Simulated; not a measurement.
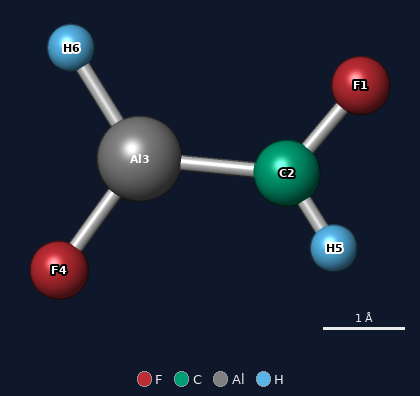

Figure 1. The input geometry (ball-and-stick view, seen on its broad side; atoms are numbered from 1 in the order of the input). Sticks mark near contacts. Bond lengths as drawn: Al–C 1.84 Å, Al–F 1.70 Å, Al–H 1.62 Å, C–F 1.42 Å and C–H 1.10 Å.

# Nudged elastic band, with input and output: CH2AlF2 (charge −1)

The run: nudged elastic band of CH2AlF2, charge −1. Method and program: RKS B3LYP-D4/6-31G*.

It belongs to a series of runs on one base structure; here: band between the two ends. Figures and captions count atoms from 1; the log counts them from 0 in places.

## Input file
```yaml
crystal:
  periodic: [false, false, false]
  atoms:
    - { symbol: F, position_ang: [-0.614903, 1.98069, -0.473502] }
    - { symbol: C, position_ang: [-0.136982, 0.665658, -0.711355] }
    - { symbol: Al, position_ang: [0.130609, -0.604882, 0.598032] }
    - { symbol: F, position_ang: [0.709531, -2.153302, 0.190403] }
    - { symbol: H, position_ang: [0.033506, 0.566484, -1.790442] }
    - { symbol: H, position_ang: [-0.121761, -0.454639, 2.186854] }
total_charge: -1
basis:
  gaussian: { orbitals: "6-31G*" }
hamiltonian:
  xc: b3lyp
  dispersion: d4
neb:
  order_check: false
  images: 5
  f_tol: 0.05
  max_iterations: 60
  final_atoms:
    - { symbol: F, position_ang: [-0.03897668, 0.85113419, -1.98445924] }
    - { symbol: C, position_ang: [-0.18711157, 0.7650836, -0.5815484] }
    - { symbol: Al, position_ang: [0.15267168, -0.64999353, 0.5439112] }
    - { symbol: F, position_ang: [0.73155547, -2.18748296, 0.10870623] }
    - { symbol: H, position_ang: [-0.56261343, 1.73384734, -0.22238492] }
    - { symbol: H, position_ang: [-0.09552549, -0.51257964, 2.13576514] }
  initial_path:
    images:
      - { positions_ang: [[-0.614903, 1.98069, -0.473502], [-0.136982, 0.665658, -0.711355], [0.130609, -0.604882, 0.598032], [0.709531, -2.153302, 0.190403], [0.033506, 0.566484, -1.790442], [-0.121761, -0.454639, 2.186854]] }
      - { positions_ang: [[-0.18887572, 1.88078145, -0.67704882], [-0.16792363, 0.61850093, -0.82380664], [0.10154236, -0.60175244, 0.56657492], [0.92779239, -1.99249234, 0.30763264], [-0.38705219, 0.71184128, -1.48254211], [-0.28548321, -0.61686987, 2.10918001]] }
      - { positions_ang: [[0.23715157, 1.7808729, -0.88059563], [-0.19886526, 0.57134386, -0.93625827], [0.07247571, -0.59862288, 0.53511784], [1.14605377, -1.83168269, 0.42486227], [-0.80761038, 0.85719855, -1.17464223], [-0.44920541, -0.77910075, 2.03150602]] }
      - { positions_ang: [[0.66317885, 1.68096435, -1.08414245], [-0.22980689, 0.52418679, -1.04870991], [0.04340907, -0.59549332, 0.50366076], [1.36431516, -1.67087303, 0.54209191], [-1.22816857, 1.00255583, -0.86674234], [-0.61292762, -0.94133162, 1.95383203]] }
      - { positions_ang: [[0.42912701, 1.40435429, -1.38424804], [-0.21557512, 0.60448573, -0.89298941], [0.07982994, -0.61366005, 0.51707757], [1.15339526, -1.84307634, 0.39763001], [-1.00631685, 1.24631967, -0.65195654], [-0.44046024, -0.7984143, 2.0144764]] }
      - { positions_ang: [[0.19507517, 1.12774424, -1.68435364], [-0.20134334, 0.68478466, -0.73726891], [0.11625081, -0.63182679, 0.53049438], [0.94247537, -2.01527965, 0.25316812], [-0.78446514, 1.4900835, -0.43717073], [-0.26799286, -0.65549697, 2.07512077]] }
      - { positions_ang: [[-0.03897668, 0.85113419, -1.98445924], [-0.18711157, 0.7650836, -0.5815484], [0.15267168, -0.64999353, 0.5439112], [0.73155547, -2.18748296, 0.10870623], [-0.56261343, 1.73384734, -0.22238492], [-0.09552549, -0.51257964, 2.13576514]] }
```

Run on 1 thread of Arm Neoverse V1, 24 GiB of memory available, shared host.

Run as:
```bash
dft run input.yaml --threads 1 --pin off --max-ram 2048MiB --backend cpu --events-out ev --progress --plain --runs-dir out
```

## Log
```
Engine: dft, aarch64-unknown-linux-gnu
Functional definition: B3LYP
  parameter a0 = 0.2
  parameter ax = 0.72
  parameter ac = 0.81
  exchange = (1 - a0 - ax)*slater_x + ax*b88_x + a0*exact_x
  correlation = (1 - ac)*vwn_rpa_c + ac*lyp_c
674 factors; integrals over basis functions are off by at most 5.6e-4 eV
mean field evaluation 1: about -13098.7573 eV, gradient 3.2e1 eV
mean field evaluation 2: about -13093.1094 eV, gradient 5.5e1 eV
mean field evaluation 4: about -13100.9726 eV, gradient 4.7e0 eV
mean field evaluation 8: about -13101.0235 eV, gradient 1.6e-1 eV
mean field evaluation 16: about -13101.0236 eV, gradient 7.1e-5 eV
mean field -13101.02358174 eV, -481.4537364363 hartree, gradient 7.1e-5 eV, S^2 0.000000; 0 other end points of the search recorded, 0 dependent functions left out
the calculation of the forces begins
reference -13101.02381973 eV, -481.4537451824 hartree; 20, 20 occupied and 48, 48 virtual orbitals, 674 factors
674 factors; integrals over basis functions are off by at most 5.7e-4 eV
mean field evaluation 32: about -13101.0496 eV, gradient 1.0e-5 eV
mean field -13101.04959659 eV, -481.4546924643 hartree, gradient 1.0e-5 eV, S^2 0.000000; 0 other end points of the search recorded, 0 dependent functions left out
[... from here on the field's lines of each further geometry are left out, up to the last ...]
NEB iter   1: max|band force component| = 4.082e1 eV/Å  barrier→ = 8.3250 eV  barrier← = 8.3526 eV  Δτ_max = 0.1943 Å  (222 SCF iters)
NEB iter   2: max|band force component| = 4.345e0 eV/Å  barrier→ = 2.0906 eV  barrier← = 2.1182 eV  Δτ_max = 0.1995 Å  (165 SCF iters)
NEB iter   3: max|band force component| = 2.486e0 eV/Å  barrier→ = 1.2078 eV  barrier← = 1.2354 eV  Δτ_max = 0.1919 Å  (159 SCF iters)
NEB iter   4: max|band force component| = 8.752e-1 eV/Å  barrier→ = 1.0670 eV  barrier← = 1.0946 eV  Δτ_max = 0.1149 Å  (155 SCF iters)
NEB iter   5: max|band force component| = 7.596e-1 eV/Å  barrier→ = 1.0541 eV  barrier← = 1.0817 eV  Δτ_max = 0.0653 Å  (149 SCF iters)
NEB iter   6: max|band force component| = 5.721e-1 eV/Å  barrier→ = 1.0564 eV  barrier← = 1.0840 eV  Δτ_max = 0.0412 Å  (150 SCF iters)
NEB iter   7: max|band force component| = 2.398e-1 eV/Å  barrier→ = 1.0555 eV  barrier← = 1.0831 eV  CI = image 3  Δτ_max = 0.0396 Å  (137 SCF iters)
NEB iter   8: max|band force component| = 1.633e-1 eV/Å  barrier→ = 1.0465 eV  barrier← = 1.0741 eV  CI = image 3  Δτ_max = 0.0673 Å  (139 SCF iters)
NEB iter   9: max|band force component| = 2.165e-1 eV/Å  barrier→ = 1.0345 eV  barrier← = 1.0621 eV  CI = image 3  Δτ_max = 0.0334 Å  (142 SCF iters)
NEB iter  10: max|band force component| = 1.319e-1 eV/Å  barrier→ = 1.0254 eV  barrier← = 1.0530 eV  CI = image 3  Δτ_max = 0.0333 Å  (137 SCF iters)
NEB iter  11: max|band force component| = 1.538e-1 eV/Å  barrier→ = 1.0159 eV  barrier← = 1.0436 eV  CI = image 3  Δτ_max = 0.0331 Å  (143 SCF iters)
NEB iter  12: max|band force component| = 1.908e-1 eV/Å  barrier→ = 1.0055 eV  barrier← = 1.0332 eV  CI = image 3  Δτ_max = 0.0654 Å  (140 SCF iters)
NEB iter  13: max|band force component| = 1.949e-1 eV/Å  barrier→ = 0.9818 eV  barrier← = 1.0094 eV  CI = image 3  Δτ_max = 0.1260 Å  (141 SCF iters)
NEB iter  14: max|band force component| = 3.002e-1 eV/Å  barrier→ = 0.9387 eV  barrier← = 0.9663 eV  CI = image 3  Δτ_max = 0.0637 Å  (146 SCF iters)
NEB iter  15: max|band force component| = 1.402e-1 eV/Å  barrier→ = 0.9257 eV  barrier← = 0.9533 eV  CI = image 3  Δτ_max = 0.0184 Å  (137 SCF iters)
NEB iter  16: max|band force component| = 9.258e-2 eV/Å  barrier→ = 0.9236 eV  barrier← = 0.9512 eV  CI = image 3  Δτ_max = 0.0038 Å  (132 SCF iters)
the calculation of the forces begins
reference -13100.87955684 eV, -481.4484436188 hartree; 20, 20 occupied and 48, 48 virtual orbitals, 675 factors
674 factors; integrals over basis functions are off by at most 4.2e-4 eV
mean field evaluation 704: about -13100.1021 eV, gradient 1.9e-4 eV
mean field -13100.10207633 eV, -481.4198717368 hartree, gradient 1.7e-5 eV, S^2 0.000000; 1 other end points of the search recorded, 0 dependent functions left out
the calculation of the forces begins
reference -13100.10232581 eV, -481.4198809053 hartree; 20, 20 occupied and 48, 48 virtual orbitals, 674 factors
NEB iter  17: max|band force component| = 1.846e-2 eV/Å  barrier→ = 0.9233 eV  barrier← = 0.9509 eV  CI = image 3  Δτ_max = 0.0000 Å  (247 SCF iters)
```

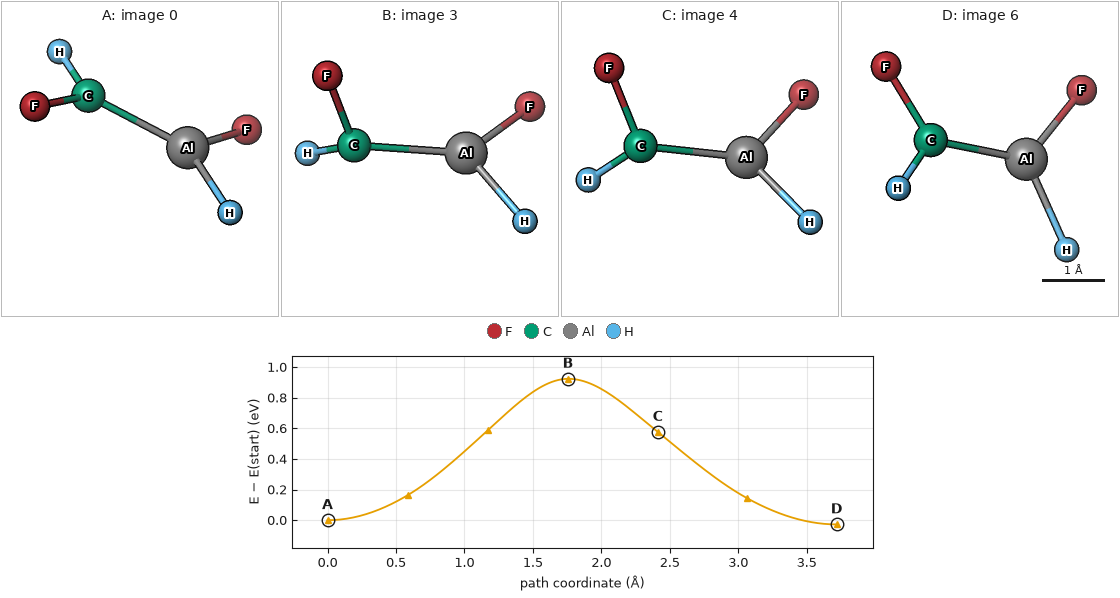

Figure 2. Images of the last band (counted from 0; ball-and-stick, seen at a tilt) above the energy along the path; the line is a cubic interpolation that uses the forces. The highest image is number 3, 0.923 eV above the start and 0.951 eV above the end (the climbing image); the end lies 0.028 eV below the start. The path is 3.72 Å long. The band converged in 17 iterations.

```
Total energy: -13100.25864997 eV, -481.4256257120 hartree
Atom 0 at     0.513183     1.877330    -0.904657 Å, force    -0.000288    -0.003894     0.001875 eV/Å
Atom 1 at    -0.435977     0.834805    -0.556319 Å, force    -0.000421     0.003577     0.008708 eV/Å
Atom 2 at     0.149154    -0.599509     0.534434 Å, force     0.019130    -0.010198    -0.008832 eV/Å
Atom 3 at     1.104569    -1.997442     0.329504 Å, force    -0.008242     0.009071     0.002033 eV/Å
Atom 4 at    -0.986322     0.601563    -1.486090 Å, force    -0.006724     0.003004    -0.017735 eV/Å
Atom 5 at    -0.344607    -0.716737     2.083118 Å, force    -0.003455    -0.001560     0.013952 eV/Å
Dipole moment:     0.144622    -0.209827    -0.079772 e Å
this run last wrote the band of iteration 17 to [file]
```

## The last band as extended XYZ (Å, eV, eV/Å)
```
6
Properties=species:S:1:pos:R:3:forces:R:3 image=0 energy=-13101.18173
F    -0.6149    1.9807   -0.4735    0.0018  -0.0051  -0.0013
C    -0.1370    0.6657   -0.7114   -0.0012   0.0049   0.0000
Al    0.1306   -0.6049    0.5980   -0.0016   0.0019   0.0061
F     0.7095   -2.1533    0.1904    0.0012  -0.0034  -0.0001
H     0.0335    0.5665   -1.7904   -0.0007   0.0022  -0.0020
H    -0.1218   -0.4546    2.1869    0.0006  -0.0006  -0.0028
6
Properties=species:S:1:pos:R:3:forces:R:3 image=1 energy=-13101.01810
F    -0.2499    2.0794   -0.5139   -0.3109   0.0030   0.1056
C    -0.2196    0.6722   -0.6978    0.1065  -0.0359  -0.0338
Al    0.1906   -0.5741    0.6089   -0.0112  -0.0089   0.0092
F     0.8675   -2.0871    0.2207   -0.1993  -0.0958  -0.0894
H    -0.3172    0.4866   -1.7742    0.2604  -0.0027  -0.0648
H    -0.2714   -0.5770    2.1563    0.1546   0.1404   0.0731
6
Properties=species:S:1:pos:R:3:forces:R:3 image=2 energy=-13100.59394
F     0.1758    2.0542   -0.6789   -0.4071   0.1829   0.2302
C    -0.3393    0.7207   -0.6472    0.1560  -0.1296  -0.1080
Al    0.2126   -0.5637    0.5925    0.0882   0.0594   0.0821
F     0.9615   -2.0578    0.2682   -0.3306  -0.1829  -0.1441
H    -0.7079    0.5038   -1.6582    0.3018  -0.1018  -0.1763
H    -0.3026   -0.6572    2.1236    0.1917   0.1721   0.1160
6
Properties=species:S:1:pos:R:3:forces:R:3 image=3 energy=-13100.25840
F     0.5132    1.8773   -0.9047   -0.0003  -0.0039   0.0019
C    -0.4360    0.8348   -0.5563   -0.0004   0.0036   0.0087
Al    0.1492   -0.5995    0.5344    0.0191  -0.0102  -0.0088
F     1.1046   -1.9974    0.3295   -0.0082   0.0091   0.0020
H    -0.9863    0.6016   -1.4861   -0.0067   0.0030  -0.0177
H    -0.3446   -0.7167    2.0831   -0.0035  -0.0016   0.0140
6
Properties=species:S:1:pos:R:3:forces:R:3 image=4 energy=-13100.60558
F     0.6879    1.4857   -1.3288    0.0708  -0.2809  -0.2645
C    -0.3097    0.8762   -0.5054    0.0954  -0.0071   0.0132
Al    0.0551   -0.6708    0.5202   -0.1097  -0.0841  -0.0161
F     1.0828   -2.0003    0.2539    0.3257   0.1724   0.0209
H    -1.2609    0.9679   -1.0566   -0.1287   0.2853   0.2883
H    -0.2553   -0.6587    2.1166   -0.2534  -0.0856  -0.0419
6
Properties=species:S:1:pos:R:3:forces:R:3 image=5 energy=-13101.03881
F     0.4573    1.0760   -1.7668   -0.1308  -0.1495  -0.1562
C    -0.1912    0.8271   -0.5313    0.0402  -0.0657  -0.0398
Al    0.0487   -0.6793    0.5353    0.0029  -0.0194  -0.0065
F     0.9147   -2.0876    0.1388    0.1895   0.0724  -0.0004
H    -1.1011    1.4446   -0.5188    0.1206   0.1958   0.2166
H    -0.1283   -0.5808    2.1428   -0.2223  -0.0337  -0.0137
6
Properties=species:S:1:pos:R:3:forces:R:3 image=6 energy=-13101.20934
F    -0.0390    0.8511   -1.9845   -0.0004   0.0000   0.0031
C    -0.1871    0.7651   -0.5815   -0.0001   0.0007  -0.0014
Al    0.1527   -0.6500    0.5439    0.0002  -0.0014   0.0018
F     0.7316   -2.1875    0.1087    0.0003  -0.0006  -0.0006
H    -0.5626    1.7338   -0.2224   -0.0002   0.0013  -0.0021
H    -0.0955   -0.5126    2.1358    0.0001   0.0000  -0.0008
```

## Results in brief

| quantity | value |
| --- | --- |
| outcome | converged |
| highest image above the start | 0.923 eV |
| highest image above the end | 0.951 eV |
| wall time | 3.4 min |
| peak memory | 0.12 GiB |

Whether the highest image is a saddle point, and of what order, was not checked.
